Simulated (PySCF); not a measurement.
## C$_{3}$H$_{9}$AlS: one change and its effect

System: C$_{3}$H$_{9}$AlS.
Method of run 1: GIAO PBE0/pcSseg-1 NMR shielding, non-relativistic, gas phase (PySCF 2.14.0).

The geometry comes from this level: PBE0-D3(BJ)/def2-SVP. Text and figures count atoms from 1; the logs count them from 0 in places.

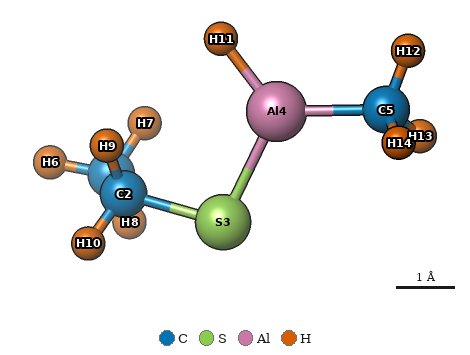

The input geometry (ball-and-stick view, seen at a tilt; atoms are numbered from 1 in the order of the input). Sticks mark near contacts. Bond lengths as drawn: Al–C 1.95 Å, Al–H 1.59 Å, Al–S 2.18 Å, C–C 1.51 Å, C–H 1.10 Å and C–S 1.84 Å.

**Input, run 1**
```
{"job": {"kind": "nmr", "xc": "PBE0", "basis": "pcSseg-1", "pop": false}, "charge": 0, "multiplicity": 1}
C     -2.449855    -0.142275    -0.109564
C     -1.633722    -0.302221     1.156494
S     -0.046290    -1.188306     0.877603
Al     1.302166     0.451786     0.367299
C      3.147996     0.022168    -0.095667
H     -3.426010     0.318539     0.113558
H     -1.930176     0.501496    -0.836311
H     -2.629245    -1.114800    -0.591193
H     -1.431346     0.673397     1.623521
H     -2.173395    -0.908433     1.899441
H      0.679262     1.915764     0.431564
H      3.726228     0.911638    -0.391207
H      3.188820    -0.700713    -0.927271
H      3.667561    -0.447972     0.756275
```

The first line tells a small driver script what to run in PySCF; the rest is the geometry in Å.

Launched with:
```bash
OMP_NUM_THREADS=1 python <driver script> task.json out
```

Hardware: 1 CPU thread, shared host.

**Output (run 1)**
```
coarse grid: 12088 points
cycle   1  E = -759.8661355377  dE =  7.068e-02  |g| = 4.392e-01  |ddm| = 3.169e+00
cycle   2  E = -759.8526204095  dE =  1.352e-02  |g| = 4.993e-01  |ddm| = 8.995e-01
cycle   3  E = -759.9212097332  dE = -6.859e-02  |g| = 2.663e-02  |ddm| = 4.986e-01
cycle   4  E = -759.9213878305  dE = -1.781e-04  |g| = 1.005e-02  |ddm| = 4.052e-02
cycle   5  E = -759.9214138655  dE = -2.603e-05  |g| = 3.148e-03  |ddm| = 1.266e-02
cycle   6  E = -759.9214162226  dE = -2.357e-06  |g| = 7.604e-04  |ddm| = 2.866e-03
final grid: 105608 points
cycle   7  E = -759.9524896382  dE = -1.612e-05  |g| = 8.628e-03  |ddm| = 1.983e-02
cycle   8  E = -759.9524763745  dE =  1.326e-05  |g| = 1.115e-02  |ddm| = 1.665e-02
cycle   9  E = -759.9525084935  dE = -3.212e-05  |g| = 5.372e-04  |ddm| = 9.996e-03
cycle  10  E = -759.9525085672  dE = -7.366e-08  |g| = 1.643e-04  |ddm| = 7.320e-04
cycle  11  E = -759.9525085735  dE = -6.352e-09  |g| = 3.638e-05  |ddm| = 1.429e-04
cycle  12  E = -759.9525085739  dE = -3.215e-10  |g| = 1.191e-05  |ddm| = 4.841e-05
converged SCF energy = -759.9525085739

GIAO shielding tensors (ppm)
atom      isotropic    diamagn.    paramagn.     s11        s22        s33       span
  0 C      159.853     247.786     -87.934    139.973    153.669    185.915     45.942
  1 C      156.184     249.773     -93.590    138.338    154.980    175.233     36.894
  2 S      507.960    1060.412    -552.452    354.778    539.695    629.408    274.630
  3 Al     283.855     798.173    -514.318    215.553    308.532    327.480    111.928
  4 C      193.813     252.448     -58.635    186.370    196.527    198.542     12.172
  5 H       29.880      27.708       2.172     25.071     26.547     38.023     12.952
  6 H       30.402      30.944      -0.542     26.542     29.694     34.972      8.430
  7 H       29.922      29.485       0.437     26.134     28.212     35.421      9.287
  8 H       28.637      31.551      -2.913     22.968     28.241     34.702     11.734
  9 H       28.588      29.797      -1.209     22.232     27.666     35.866     13.634
 10 H       25.958      30.187      -4.230     22.988     25.010     29.876      6.889
 11 H       31.391      28.585       2.806     27.091     27.983     39.099     12.008
 12 H       31.354      30.140       1.214     26.626     29.351     38.084     11.458
 13 H       31.398      28.727       2.671     26.779     29.071     38.345     11.566
```

Run 2 used a changed input.

**The two runs side by side**

| quantity | run 1 | run 2 |
| --- | --- | --- |
| outcome | converged | converged |
| total energy (hartree) | −759.952509 | −760.299397 |
| HOMO (eV) | −7.05 | −8.31 |
| LUMO (eV) | −0.96 | −0.02 |
| dipole moment (D) | 1.18 | 1.20 |
| shielding of C1 (ppm) | 159.9 | 158.1 |
| shielding of C2 (ppm) | 156.2 | 155.5 |
| shielding of S3 (ppm) | 508.0 | 501.7 |
| shielding of Al4 (ppm) | 283.9 | 273.7 |
| shielding of C5 (ppm) | 193.8 | 192.7 |
| shielding of H9 (ppm) | 28.6 | 28.8 |
| shielding of H11 (ppm) | 26.0 | 26.1 |
| SCF iterations | 12 | 12 |
| basis functions | 144 | 144 |
| wall time (shared host) | 17 s | 25 s |

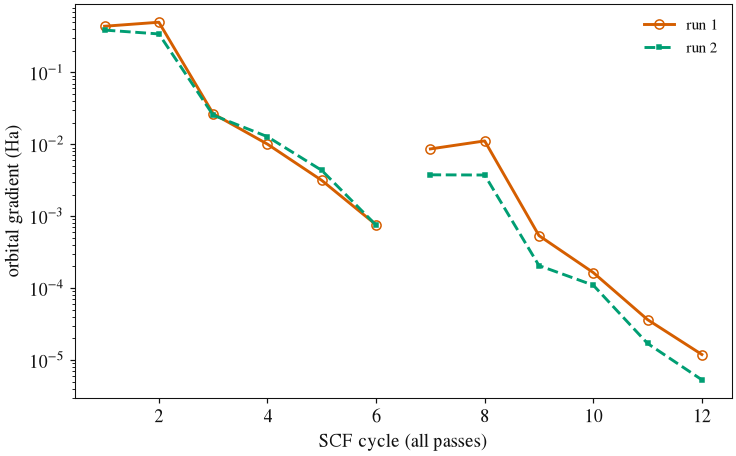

Convergence of the two runs: orbital gradient against the SCF cycle. A break in a curve parts two SCF passes (coarse and final grid). Run 1 takes 12 cycles in all, and run 2 takes 12.

What was changed in the input?

The change (lines with − go, lines with + come):
```diff
-"xc": "PBE0"
+"xc": "CAM-B3LYP"
```

The total energies belong to different methods, so their difference says nothing on which is more stable or more accurate. The HOMO goes from −7.05 to −8.31 eV. The LUMO goes from −0.96 to −0.02 eV. Of all shieldings, the largest change is that of Al4, by −10.1 ppm. The functional changes from PBE0 to CAM-B3LYP. The number of SCF iterations is the same.

**Output (run 2)**
```
coarse grid: 12088 points
cycle   1  E = -760.2170303885  dE =  1.370e-01  |g| = 3.882e-01  |ddm| = 3.110e+00
cycle   2  E = -760.2336193875  dE = -1.659e-02  |g| = 3.432e-01  |ddm| = 7.317e-01
cycle   3  E = -760.2631989856  dE = -2.958e-02  |g| = 2.545e-02  |ddm| = 3.413e-01
cycle   4  E = -760.2633807665  dE = -1.818e-04  |g| = 1.276e-02  |ddm| = 4.361e-02
cycle   5  E = -760.2634228915  dE = -4.213e-05  |g| = 4.339e-03  |ddm| = 1.523e-02
cycle   6  E = -760.2634283524  dE = -5.461e-06  |g| = 7.508e-04  |ddm| = 5.653e-03
final grid: 105608 points
cycle   7  E = -760.2993932526  dE = -1.521e-05  |g| = 3.765e-03  |ddm| = 8.836e-03
cycle   8  E = -760.2993933545  dE = -1.020e-07  |g| = 3.740e-03  |ddm| = 5.354e-03
cycle   9  E = -760.2993968415  dE = -3.487e-06  |g| = 2.056e-04  |ddm| = 2.664e-03
cycle  10  E = -760.2993968500  dE = -8.493e-09  |g| = 1.097e-04  |ddm| = 3.098e-04
cycle  11  E = -760.2993968528  dE = -2.866e-09  |g| = 1.696e-05  |ddm| = 1.201e-04
cycle  12  E = -760.2993968529  dE = -8.845e-11  |g| = 5.294e-06  |ddm| = 2.561e-05
converged SCF energy = -760.2993968529

GIAO shielding tensors (ppm)
atom      isotropic    diamagn.    paramagn.     s11        s22        s33       span
  0 C      158.111     246.551     -88.440    138.047    151.846    184.440     46.393
  1 C      155.487     248.713     -93.225    138.949    153.940    173.573     34.624
  2 S      501.729    1060.739    -559.010    344.062    540.970    620.156    276.095
  3 Al     273.728     798.051    -524.322    203.154    298.808    319.223    116.069
  4 C      192.662     251.022     -58.360    185.582    195.202    197.201     11.619
  5 H       29.975      27.624       2.351     25.220     26.722     37.983     12.764
  6 H       30.465      31.179      -0.714     26.622     29.773     35.000      8.378
  7 H       29.994      29.507       0.487     26.213     28.329     35.439      9.226
  8 H       28.831      31.674      -2.843     23.214     28.440     34.839     11.625
  9 H       28.758      29.657      -0.898     22.441     27.860     35.975     13.534
 10 H       26.130      30.351      -4.220     23.143     25.196     30.052      6.909
 11 H       31.498      28.616       2.881     27.252     28.076     39.165     11.913
 12 H       31.457      30.172       1.284     26.787     29.494     38.090     11.303
 13 H       31.497      28.744       2.753     26.933     29.217     38.340     11.407
```

Hardware for the timed runs behind this: one thread of Arm Neoverse N1. The machines were shared with other jobs.
